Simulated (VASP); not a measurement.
# Band structure of InSe monolayer, by element

InSe monolayer, a = 4.038 Å in the plane. Computed with PBE in VASP (a plane-wave cutoff of 350 eV and 9 × 9 × 1 k-points). The size of the dots shows how much of each state lies on each element, as shares of the weight projected on atoms.

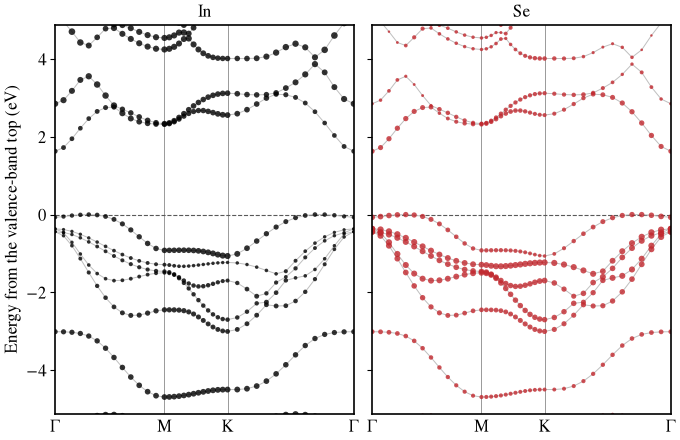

At the valence-band top, between Γ and K (about 31 % of the way from Γ), 57 % of the weight lies on Se and 43 % on In. At the conduction-band bottom, at Γ, 51 % of the weight lies on Se and 49 % on In. Along this path the valence-band top lies between Γ and K (about 31 % of the way from Γ) and the conduction-band bottom at Γ. That makes an indirect gap of 1.63 eV. Vertical transitions start at 1.70 eV, at Γ. Another maximum, between Γ and M (about 31 % of the way from Γ), lies only 1 meV lower. PBE as a rule gives too small a gap, so the measured one is probably larger. Spin–orbit coupling is left out.

Run time: 9.2 s on 4 MPI ranks of Intel Xeon 6975P-C (Granite Rapids), shared host (VASP, SCF and bands, PBE+D3(BJ), InSe, 4 atoms, k-mesh 9×9×1, cutoff 350 eV).
